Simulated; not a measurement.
# Run report: Si2NH5Cl2, molecular dynamics (part 1 of 4)

Si2NH5Cl2, computed with RKS B3LYP-D4/6-31G.

It belongs to a series of runs on one base structure; here: dynamics from the start. Figures and captions count atoms from 1; the log counts them from 0 in places.

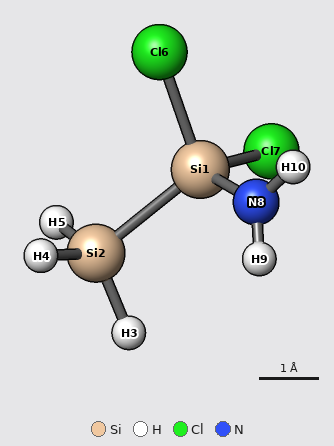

*The structure as given in the input (ball-and-stick view, seen at a tilt; atoms are numbered from 1 in the order of the input).*

The input:
```yaml
crystal:
  periodic: [false, false, false]
  atoms:
    - { symbol: Si, position_ang: [-0.066857, -0.062553, -0.016197] }
    - { symbol: Si, position_ang: [-0.000325, 0.009185, 2.340371] }
    - { symbol: H, position_ang: [-1.394553, -0.202495, 2.850642] }
    - { symbol: H, position_ang: [0.89488, -1.089997, 2.823564] }
    - { symbol: H, position_ang: [0.517764, 1.346729, 2.758965] }
    - { symbol: Cl, position_ang: [1.939011, 0.09753, -0.896216] }
    - { symbol: Cl, position_ang: [-1.127111, 1.742985, -0.737679] }
    - { symbol: "N", position_ang: [-0.765236, -1.525186, -0.647618] }
    - { symbol: H, position_ang: [-1.418658, -2.082114, -0.116149] }
    - { symbol: H, position_ang: [-0.644816, -1.816884, -1.607482] }
basis:
  gaussian: { orbitals: "6-31G" }
hamiltonian:
  xc: b3lyp
  dispersion: d4
md:
  timestep: 0.5
  n_steps: 241
  ensemble: nve
  temperature: 2000.0
  initial_velocities: maxwell_boltzmann
  seed: 904328
  masses: [{ species: H, mass: 3.016 }]
```

Run as:
```bash
dft run input.yaml --threads 1 --pin off --max-ram 2048MiB --backend cpu --events-out ev --progress --plain --runs-dir out
```

Output:
```
Engine: dft, aarch64-unknown-linux-gnu
Functional definition: B3LYP
  parameter a0 = 0.2
  parameter ax = 0.72
  parameter ac = 0.81
  exchange = (1 - a0 - ax)*slater_x + ax*b88_x + a0*exact_x
  correlation = (1 - ac)*vwn_rpa_c + ac*lyp_c
905 factors; integrals over basis functions are off by at most 1.7e-4 eV
mean field evaluation 1: about -42365.8046 eV, gradient 5.4e1 eV
mean field evaluation 2: about -42351.9238 eV, gradient 9.0e1 eV
mean field evaluation 4: about -42372.0072 eV, gradient 5.1e0 eV
mean field evaluation 8: about -42372.0843 eV, gradient 1.4e-2 eV
mean field -42372.08429032 eV, -1557.1453768390 hartree, gradient 4.6e-5 eV, S^2 0.000000; 0 other end points of the search recorded, 0 dependent functions left out
the calculation of the forces begins
reference -42372.08457685 eV, -1557.1453873686 hartree; 37, 37 occupied and 34, 34 virtual orbitals, 905 factors
md step     0: t =     0.00 fs  T =  2000.0 K  F+E_penalty+E_count = -42372.59161529 eV  E_kin = 2.068160 eV  conserved = -42370.52345530 eV  (23 SCF iters)
these checks for a lower state are left out or cut short: starts, cluster_reference, orbital_swaps, neighbouring_geometries, increment
905 factors; integrals over basis functions are off by at most 1.7e-4 eV
mean field evaluation 16: about -42372.0740 eV, gradient 5.0e-3 eV
mean field -42372.06883960 eV, -1557.1448090354 hartree, gradient 6.7e-5 eV, S^2 0.000000; 0 other end points of the search recorded, 0 dependent functions left out
the calculation of the forces begins
reference -42372.06912587 eV, -1557.1448195557 hartree; 37, 37 occupied and 34, 34 virtual orbitals, 905 factors
md step     1: t =     0.50 fs  T =  1984.5 K  F+E_penalty+E_count = -42372.57556625 eV  E_kin = 2.052120 eV  conserved = -42370.52344656 eV  (24 SCF iters, 3 dispersion substeps)
[... from here on the SCF iterations and repeated set-up lines of each step are left out, up to the last step ...]
md step     2: t =     1.00 fs  T =  1939.3 K  F+E_penalty+E_count = -42372.52849417 eV  E_kin = 2.005360 eV  conserved = -42370.52313416 eV  (23 SCF iters, 3 dispersion substeps)
md step     3: t =     1.50 fs  T =  1869.7 K  F+E_penalty+E_count = -42372.45589712 eV  E_kin = 1.933391 eV  conserved = -42370.52250584 eV  (23 SCF iters, 3 dispersion substeps)
md step     4: t =     2.00 fs  T =  1785.6 K  F+E_penalty+E_count = -42372.36807952 eV  E_kin = 1.846426 eV  conserved = -42370.52165334 eV  (23 SCF iters, 3 dispersion substeps)
md step     5: t =     2.50 fs  T =  1699.9 K  F+E_penalty+E_count = -42372.27860632 eV  E_kin = 1.757821 eV  conserved = -42370.52078554 eV  (23 SCF iters, 3 dispersion substeps)
md step     6: t =     3.00 fs  T =  1625.5 K  F+E_penalty+E_count = -42372.20105561 eV  E_kin = 1.680889 eV  conserved = -42370.52016699 eV  (24 SCF iters, 3 dispersion substeps)
md step     7: t =     3.50 fs  T =  1571.5 K  F+E_penalty+E_count = -42372.14501426 eV  E_kin = 1.625017 eV  conserved = -42370.51999713 eV  (24 SCF iters, 3 dispersion substeps)
md step     8: t =     4.00 fs  T =  1540.3 K  F+E_penalty+E_count = -42372.11311494 eV  E_kin = 1.592819 eV  conserved = -42370.52029601 eV  (25 SCF iters, 3 dispersion substeps)
md step     9: t =     4.50 fs  T =  1527.7 K  F+E_penalty+E_count = -42372.10070575 eV  E_kin = 1.579805 eV  conserved = -42370.52090045 eV  (24 SCF iters, 3 dispersion substeps)
md step    10: t =     5.00 fs  T =  1524.7 K  F+E_penalty+E_count = -42372.09826639 eV  E_kin = 1.576707 eV  conserved = -42370.52155904 eV  (24 SCF iters, 3 dispersion substeps)
md step    11: t =     5.50 fs  T =  1521.3 K  F+E_penalty+E_count = -42372.09517578 eV  E_kin = 1.573115 eV  conserved = -42370.52206054 eV  (24 SCF iters, 3 dispersion substeps)
md step    12: t =     6.00 fs  T =  1509.2 K  F+E_penalty+E_count = -42372.08297832 eV  E_kin = 1.560675 eV  conserved = -42370.52230362 eV  (24 SCF iters, 3 dispersion substeps)
md step    13: t =     6.50 fs  T =  1484.2 K  F+E_penalty+E_count = -42372.05706515 eV  E_kin = 1.534772 eV  conserved = -42370.52229312 eV  (24 SCF iters, 3 dispersion substeps)
md step    14: t =     7.00 fs  T =  1445.4 K  F+E_penalty+E_count = -42372.01675840 eV  E_kin = 1.494663 eV  conserved = -42370.52209542 eV  (24 SCF iters, 3 dispersion substeps)
md step    15: t =     7.50 fs  T =  1395.1 K  F+E_penalty+E_count = -42371.96441617 eV  E_kin = 1.442624 eV  conserved = -42370.52179169 eV  (23 SCF iters, 3 dispersion substeps)
md step    16: t =     8.00 fs  T =  1337.2 K  F+E_penalty+E_count = -42371.90423502 eV  E_kin = 1.382784 eV  conserved = -42370.52145081 eV  (26 SCF iters, 3 dispersion substeps)
md step    17: t =     8.50 fs  T =  1276.6 K  F+E_penalty+E_count = -42371.84118048 eV  E_kin = 1.320058 eV  conserved = -42370.52112283 eV  (24 SCF iters, 3 dispersion substeps)
md step    18: t =     9.00 fs  T =  1217.9 K  F+E_penalty+E_count = -42371.78019865 eV  E_kin = 1.259363 eV  conserved = -42370.52083593 eV  (27 SCF iters, 3 dispersion substeps)
md step    19: t =     9.50 fs  T =  1165.4 K  F+E_penalty+E_count = -42371.72571929 eV  E_kin = 1.205114 eV  conserved = -42370.52060546 eV  (25 SCF iters, 3 dispersion substeps)
md step    20: t =    10.00 fs  T =  1122.7 K  F+E_penalty+E_count = -42371.68136726 eV  E_kin = 1.160928 eV  conserved = -42370.52043899 eV  (27 SCF iters, 3 dispersion substeps)
md step    21: t =    10.50 fs  T =  1092.2 K  F+E_penalty+E_count = -42371.64980720 eV  E_kin = 1.129468 eV  conserved = -42370.52033926 eV  (27 SCF iters, 3 dispersion substeps)
md step    22: t =    11.00 fs  T =  1075.7 K  F+E_penalty+E_count = -42371.63266284 eV  E_kin = 1.112354 eV  conserved = -42370.52030854 eV  (27 SCF iters, 3 dispersion substeps)
md step    23: t =    11.50 fs  T =  1073.5 K  F+E_penalty+E_count = -42371.63046445 eV  E_kin = 1.110115 eV  conserved = -42370.52034910 eV  (28 SCF iters, 3 dispersion substeps)
md step    24: t =    12.00 fs  T =  1085.2 K  F+E_penalty+E_count = -42371.64260554 eV  E_kin = 1.122143 eV  conserved = -42370.52046268 eV  (27 SCF iters, 3 dispersion substeps)
md step    25: t =    12.50 fs  T =  1108.9 K  F+E_penalty+E_count = -42371.66730691 eV  E_kin = 1.146655 eV  conserved = -42370.52065237 eV  (28 SCF iters, 3 dispersion substeps)
md step    26: t =    13.00 fs  T =  1141.8 K  F+E_penalty+E_count = -42371.70159033 eV  E_kin = 1.180672 eV  conserved = -42370.52091875 eV  (28 SCF iters, 3 dispersion substeps)
md step    27: t =    13.50 fs  T =  1179.8 K  F+E_penalty+E_count = -42371.74129601 eV  E_kin = 1.220038 eV  conserved = -42370.52125778 eV  (27 SCF iters, 3 dispersion substeps)
md step    28: t =    14.00 fs  T =  1218.0 K  F+E_penalty+E_count = -42371.78118683 eV  E_kin = 1.259530 eV  conserved = -42370.52165647 eV  (26 SCF iters, 3 dispersion substeps)
md step    29: t =    14.50 fs  T =  1250.5 K  F+E_penalty+E_count = -42371.81520561 eV  E_kin = 1.293120 eV  conserved = -42370.52208563 eV  (27 SCF iters, 3 dispersion substeps)
md step    30: t =    15.00 fs  T =  1271.2 K  F+E_penalty+E_count = -42371.83697449 eV  E_kin = 1.314478 eV  conserved = -42370.52249603 eV  (27 SCF iters, 3 dispersion substeps)
md step    31: t =    15.50 fs  T =  1274.4 K  F+E_penalty+E_count = -42371.84060432 eV  E_kin = 1.317790 eV  conserved = -42370.52281399 eV  (27 SCF iters, 3 dispersion substeps)
md step    32: t =    16.00 fs  T =  1256.1 K  F+E_penalty+E_count = -42371.82183853 eV  E_kin = 1.298887 eV  conserved = -42370.52295135 eV  (26 SCF iters, 3 dispersion substeps)
md step    33: t =    16.50 fs  T =  1215.2 K  F+E_penalty+E_count = -42371.77938999 eV  E_kin = 1.256564 eV  conserved = -42370.52282581 eV  (27 SCF iters, 3 dispersion substeps)
md step    34: t =    17.00 fs  T =  1154.4 K  F+E_penalty+E_count = -42371.71611441 eV  E_kin = 1.193713 eV  conserved = -42370.52240105 eV  (26 SCF iters, 3 dispersion substeps)
md step    35: t =    17.50 fs  T =  1080.9 K  F+E_penalty+E_count = -42371.63942430 eV  E_kin = 1.117693 eV  conserved = -42370.52173140 eV  (26 SCF iters, 3 dispersion substeps)
md step    36: t =    18.00 fs  T =  1005.1 K  F+E_penalty+E_count = -42371.56033168 eV  E_kin = 1.039357 eV  conserved = -42370.52097503 eV  (27 SCF iters, 3 dispersion substeps)
md step    37: t =    18.50 fs  T =   938.6 K  F+E_penalty+E_count = -42371.49095714 eV  E_kin = 0.970604 eV  conserved = -42370.52035326 eV  (28 SCF iters, 3 dispersion substeps)
md step    38: t =    19.00 fs  T =   890.8 K  F+E_penalty+E_count = -42371.44117368 eV  E_kin = 0.921121 eV  conserved = -42370.52005224 eV  (25 SCF iters, 3 dispersion substeps)
md step    39: t =    19.50 fs  T =   866.2 K  F+E_penalty+E_count = -42371.41581133 eV  E_kin = 0.895680 eV  conserved = -42370.52013151 eV  (27 SCF iters, 3 dispersion substeps)
md step    40: t =    20.00 fs  T =   863.8 K  F+E_penalty+E_count = -42371.41375499 eV  E_kin = 0.893252 eV  conserved = -42370.52050334 eV  (27 SCF iters, 3 dispersion substeps)
md step    41: t =    20.50 fs  T =   878.3 K  F+E_penalty+E_count = -42371.42923641 eV  E_kin = 0.908243 eV  conserved = -42370.52099390 eV  (27 SCF iters, 3 dispersion substeps)
md step    42: t =    21.00 fs  T =   902.2 K  F+E_penalty+E_count = -42371.45441937 eV  E_kin = 0.932977 eV  conserved = -42370.52144209 eV  (26 SCF iters, 3 dispersion substeps)
md step    43: t =    21.50 fs  T =   928.5 K  F+E_penalty+E_count = -42371.48189486 eV  E_kin = 0.960139 eV  conserved = -42370.52175598 eV  (26 SCF iters, 3 dispersion substeps)
md step    44: t =    22.00 fs  T =   951.8 K  F+E_penalty+E_count = -42371.50619152 eV  E_kin = 0.984275 eV  conserved = -42370.52191641 eV  (27 SCF iters, 3 dispersion substeps)
md step    45: t =    22.50 fs  T =   969.2 K  F+E_penalty+E_count = -42371.52418155 eV  E_kin = 1.002231 eV  conserved = -42370.52195081 eV  (27 SCF iters, 3 dispersion substeps)
md step    46: t =    23.00 fs  T =   979.5 K  F+E_penalty+E_count = -42371.53475875 eV  E_kin = 1.012858 eV  conserved = -42370.52190062 eV  (26 SCF iters, 3 dispersion substeps)
md step    47: t =    23.50 fs  T =   983.0 K  F+E_penalty+E_count = -42371.53825400 eV  E_kin = 1.016453 eV  conserved = -42370.52180103 eV  (27 SCF iters, 3 dispersion substeps)
md step    48: t =    24.00 fs  T =   980.8 K  F+E_penalty+E_count = -42371.53589085 eV  E_kin = 1.014215 eV  conserved = -42370.52167606 eV  (27 SCF iters, 3 dispersion substeps)
md step    49: t =    24.50 fs  T =   974.6 K  F+E_penalty+E_count = -42371.52938912 eV  E_kin = 1.007847 eV  conserved = -42370.52154182 eV  (27 SCF iters, 3 dispersion substeps)
md step    50: t =    25.00 fs  T =   966.4 K  F+E_penalty+E_count = -42371.52069916 eV  E_kin = 0.999293 eV  conserved = -42370.52140577 eV  (27 SCF iters, 3 dispersion substeps)
md step    51: t =    25.50 fs  T =   957.9 K  F+E_penalty+E_count = -42371.51183019 eV  E_kin = 0.990554 eV  conserved = -42370.52127665 eV  (27 SCF iters, 3 dispersion substeps)
md step    52: t =    26.00 fs  T =   951.1 K  F+E_penalty+E_count = -42371.50469868 eV  E_kin = 0.983536 eV  conserved = -42370.52116267 eV  (27 SCF iters, 3 dispersion substeps)
md step    53: t =    26.50 fs  T =   947.6 K  F+E_penalty+E_count = -42371.50097788 eV  E_kin = 0.979904 eV  conserved = -42370.52107396 eV  (27 SCF iters, 3 dispersion substeps)
md step    54: t =    27.00 fs  T =   948.6 K  F+E_penalty+E_count = -42371.50192766 eV  E_kin = 0.980905 eV  conserved = -42370.52102260 eV  (28 SCF iters, 3 dispersion substeps)
md step    55: t =    27.50 fs  T =   954.7 K  F+E_penalty+E_count = -42371.50820749 eV  E_kin = 0.987187 eV  conserved = -42370.52102007 eV  (28 SCF iters, 3 dispersion substeps)
md step    56: t =    28.00 fs  T =   965.7 K  F+E_penalty+E_count = -42371.51969474 eV  E_kin = 0.998617 eV  conserved = -42370.52107754 eV  (28 SCF iters, 3 dispersion substeps)
md step    57: t =    28.50 fs  T =   980.7 K  F+E_penalty+E_count = -42371.53532742 eV  E_kin = 1.014125 eV  conserved = -42370.52120209 eV  (25 SCF iters, 3 dispersion substeps)
md step    58: t =    29.00 fs  T =   997.6 K  F+E_penalty+E_count = -42371.55301342 eV  E_kin = 1.031619 eV  conserved = -42370.52139392 eV  (28 SCF iters, 3 dispersion substeps)
md step    59: t =    29.50 fs  T =  1013.5 K  F+E_penalty+E_count = -42371.56965167 eV  E_kin = 1.048009 eV  conserved = -42370.52164258 eV  (26 SCF iters, 3 dispersion substeps)
md step    60: t =    30.00 fs  T =  1024.5 K  F+E_penalty+E_count = -42371.58132297 eV  E_kin = 1.059400 eV  conserved = -42370.52192304 eV  (26 SCF iters, 3 dispersion substeps)
md step    61: t =    30.50 fs  T =  1026.5 K  F+E_penalty+E_count = -42371.58370904 eV  E_kin = 1.061518 eV  conserved = -42370.52219147 eV  (27 SCF iters, 3 dispersion substeps)
md step    62: t =    31.00 fs  T =  1015.8 K  F+E_penalty+E_count = -42371.57278574 eV  E_kin = 1.050398 eV  conserved = -42370.52238822 eV  (26 SCF iters, 3 dispersion substeps)
md step    63: t =    31.50 fs  T =   989.6 K  F+E_penalty+E_count = -42371.54576242 eV  E_kin = 1.023321 eV  conserved = -42370.52244184 eV  (27 SCF iters, 3 dispersion substeps)
md step    64: t =    32.00 fs  T =   947.6 K  F+E_penalty+E_count = -42371.50214806 eV  E_kin = 0.979857 eV  conserved = -42370.52229110 eV  (26 SCF iters, 3 dispersion substeps)
md step    65: t =    32.50 fs  T =   892.3 K  F+E_penalty+E_count = -42371.44463969 eV  E_kin = 0.922728 eV  conserved = -42370.52191207 eV  (26 SCF iters, 3 dispersion substeps)
md step    66: t =    33.00 fs  T =   829.8 K  F+E_penalty+E_count = -42371.37941472 eV  E_kin = 0.858068 eV  conserved = -42370.52134721 eV  (27 SCF iters, 3 dispersion substeps)
md step    67: t =    33.50 fs  T =   768.5 K  F+E_penalty+E_count = -42371.31542211 eV  E_kin = 0.794709 eV  conserved = -42370.52071270 eV  (27 SCF iters, 3 dispersion substeps)
md step    68: t =    34.00 fs  T =   717.9 K  F+E_penalty+E_count = -42371.26257664 eV  E_kin = 0.742406 eV  conserved = -42370.52017075 eV  (28 SCF iters, 3 dispersion substeps)
md step    69: t =    34.50 fs  T =   686.0 K  F+E_penalty+E_count = -42371.22928707 eV  E_kin = 0.709416 eV  conserved = -42370.51987145 eV  (27 SCF iters, 3 dispersion substeps)
md step    70: t =    35.00 fs  T =   677.2 K  F+E_penalty+E_count = -42371.22020337 eV  E_kin = 0.700316 eV  conserved = -42370.51988712 eV  (27 SCF iters, 3 dispersion substeps)
md step    71: t =    35.50 fs  T =   691.4 K  F+E_penalty+E_count = -42371.23510653 eV  E_kin = 0.714919 eV  conserved = -42370.52018794 eV  (27 SCF iters, 3 dispersion substeps)
md step    72: t =    36.00 fs  T =   724.0 K  F+E_penalty+E_count = -42371.26932647 eV  E_kin = 0.748662 eV  conserved = -42370.52066497 eV  (26 SCF iters, 3 dispersion substeps)
md step    73: t =    36.50 fs  T =   768.0 K  F+E_penalty+E_count = -42371.31536553 eV  E_kin = 0.794183 eV  conserved = -42370.52118257 eV  (27 SCF iters, 3 dispersion substeps)
md step    74: t =    37.00 fs  T =   815.5 K  F+E_penalty+E_count = -42371.36496702 eV  E_kin = 0.843341 eV  conserved = -42370.52162636 eV  (27 SCF iters, 3 dispersion substeps)
md step    75: t =    37.50 fs  T =   859.7 K  F+E_penalty+E_count = -42371.41090603 eV  E_kin = 0.888978 eV  conserved = -42370.52192782 eV  (27 SCF iters, 3 dispersion substeps)
md step    76: t =    38.00 fs  T =   895.5 K  F+E_penalty+E_count = -42371.44810706 eV  E_kin = 0.926041 eV  conserved = -42370.52206590 eV  (26 SCF iters, 3 dispersion substeps)
md step    77: t =    38.50 fs  T =   920.6 K  F+E_penalty+E_count = -42371.47403484 eV  E_kin = 0.951979 eV  conserved = -42370.52205573 eV  (26 SCF iters, 3 dispersion substeps)
md step    78: t =    39.00 fs  T =   934.7 K  F+E_penalty+E_count = -42371.48851276 eV  E_kin = 0.966579 eV  conserved = -42370.52193336 eV  (26 SCF iters, 3 dispersion substeps)
md step    79: t =    39.50 fs  T =   939.4 K  F+E_penalty+E_count = -42371.49319532 eV  E_kin = 0.971453 eV  conserved = -42370.52174274 eV  (27 SCF iters, 3 dispersion substeps)
md step    80: t =    40.00 fs  T =   937.4 K  F+E_penalty+E_count = -42371.49090172 eV  E_kin = 0.969377 eV  conserved = -42370.52152461 eV  (26 SCF iters, 3 dispersion substeps)
md step    81: t =    40.50 fs  T =   931.9 K  F+E_penalty+E_count = -42371.48497142 eV  E_kin = 0.963658 eV  conserved = -42370.52131368 eV  (27 SCF iters, 3 dispersion substeps)
md step    82: t =    41.00 fs  T =   926.0 K  F+E_penalty+E_count = -42371.47872161 eV  E_kin = 0.957589 eV  conserved = -42370.52113286 eV  (26 SCF iters, 3 dispersion substeps)
md step    83: t =    41.50 fs  T =   922.6 K  F+E_penalty+E_count = -42371.47505763 eV  E_kin = 0.954060 eV  conserved = -42370.52099745 eV  (26 SCF iters, 3 dispersion substeps)
```

The B3LYP-D4/6-31G dynamics run behind this (10 atoms in its input) took 21 min on one thread of Arm Neoverse V1, with a peak memory of 0.17 GiB. The host was shared with other jobs. The program was a development build.
